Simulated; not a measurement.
Input file:

```
crystal:
  periodic: [false, false, false]
  atoms:
    - { symbol: Si, position_ang: [-0.2732, 0.3454, 0.1128] }
    - { symbol: S, position_ang: [1.3633, -0.4955, -1.6177] }
    - { symbol: S, position_ang: [-1.1032, 1.5736, -1.3343] }
    - { symbol: H, position_ang: [0.2571, 0.7905, -2.1975] }
    - { symbol: "N", position_ang: [0.6696, 0.9663, 1.3916] }
    - { symbol: "N", position_ang: [-1.0151, -1.0879, 0.6644] }
    - { symbol: H, position_ang: [0.5248, -1.4023, -2.0958] }
    - { symbol: H, position_ang: [1.1666, 0.3442, 2.0089] }
    - { symbol: H, position_ang: [1.1841, 1.8197, 1.2485] }
    - { symbol: H, position_ang: [-0.9632, -1.3747, 1.6268] }
    - { symbol: H, position_ang: [-1.8108, -1.4794, 0.1923] }
basis:
  gaussian: { orbitals: def2-SVP }
hamiltonian:
  xc: revpbe
  dispersion: d4
relax:
  f_tol: 0.15
  max_steps: 25
  restrain:
    - { distance: [3, 1], at: 2.66, k: 30.0 }
    - { distance: [0, 1], at: 2.16, k: 30.0 }
    - { distance: [3, 2], at: 1.36, k: 30.0 }
output:
  orbitals: {}
```

Launched as:

```sh
dft run input.yaml --threads 2 --pin off --max-ram 3072MiB --backend cpu --events-out ev --progress --plain --runs-dir out
```

The fields are those of the run's last geometry, not of the input's.

Not at a stationary point (largest force 0.5 eV/Å).

All numbers below come from RKS revPBE-D4/def2-SVP.

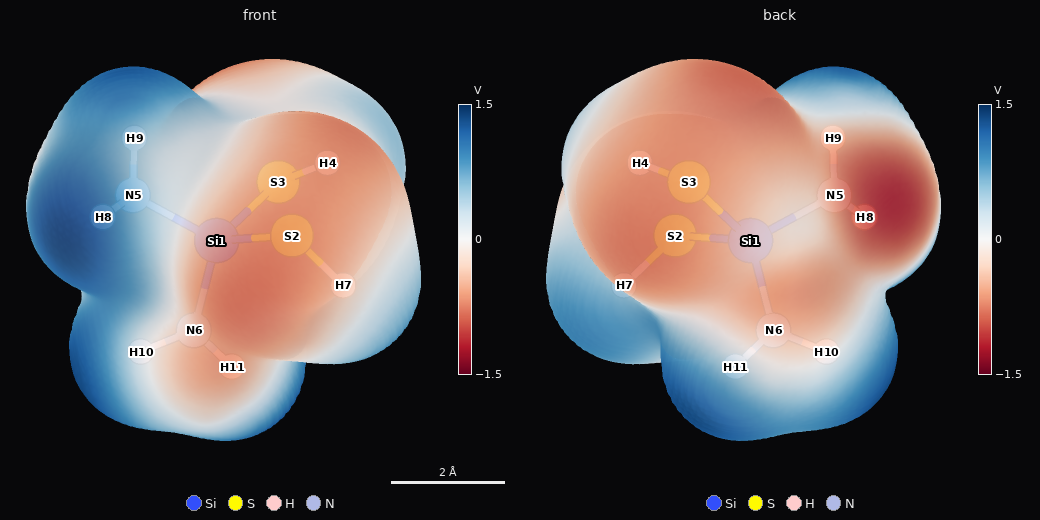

H6N2S2Si. The electrostatic potential painted on the density surface at 0.001 e/bohr³, seen from the front and from behind; the colour scale runs from red (negative) to blue (positive).

Which sites attract a positive test charge, and which a negative one?

A positive charge is drawn to the negative regions and a negative charge to the positive ones. The most negative region (about −1.1 V) lies over N5, the most positive (about +1.3 V) over H8, H10 and H11. N5 is a likely acceptor of a hydrogen bond.

Run time: the revPBE-D4/def2-SVP relaxation behind this (11 atoms in its input) took 13 s of wall time on 2 threads of Intel Xeon at 2.8 GHz (Skylake/Cascade Lake), with a peak memory of 0.18 GiB. The host was shared, and the program was a development build.
